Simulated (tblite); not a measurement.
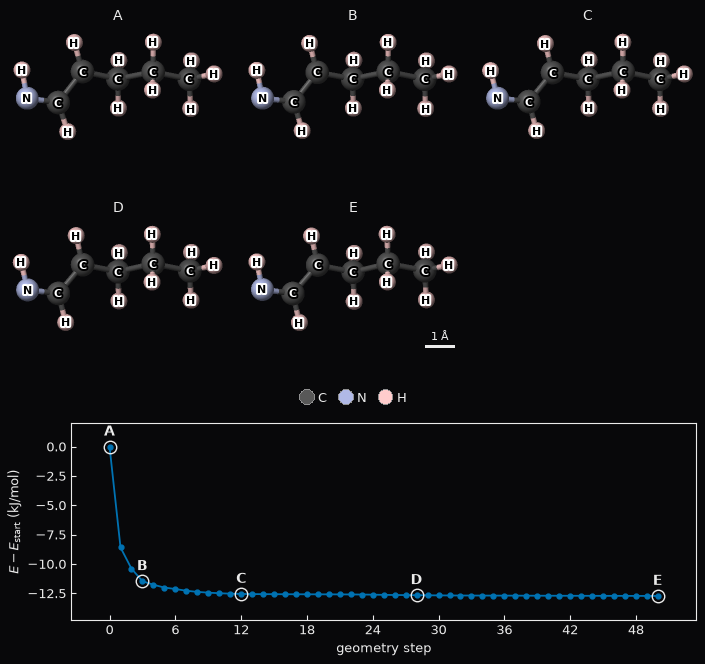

Frames of a relaxation of C₅H₁₀N (multiplicity 2), marked on the history of the run. A ball-and-stick model, seen from a free direction.

Computed with GFN2-xTB geometry optimisation, gas phase in tblite 0.8.0. 

**What happens along the run?**

The energy falls by 12.7 kJ/mol in 50 geometry steps. The atom that moves furthest after the best rigid fit is an H atom (0.13 Å). Largest moves by element: H 0.13 Å, C 0.06 Å, N 0.03 Å. Some distances before and after: C–C 1.456 → 1.392 Å, C–H 1.114 → 1.087 Å, C–C 1.504 → 1.522 Å, C–N 1.280 → 1.295 Å. Among the angles between lasting bonds that change: N–C–H 119.2° → 114.8°, C–C–H 120.4° → 117.2°, C–C–C 121.2° → 124.2°. From step 0 to 3: an H atom moves most (0.04 Å), energy −11.5 kJ/mol. From step 3 to 12: an H atom moves most (0.05 Å), energy −1.09 kJ/mol. From step 12 to 28: an H atom moves most (0.05 Å), energy −0.11 kJ/mol. From step 28 to 50: an H atom moves most (0.06 Å), energy −0.06 kJ/mol.

Run time: the GFN2-xTB geometry optimisation behind this (16 atoms in its input) took 0.23 s on one thread of Arm Neoverse V1, with a peak memory of 0.18 GiB. The host was shared with other jobs.
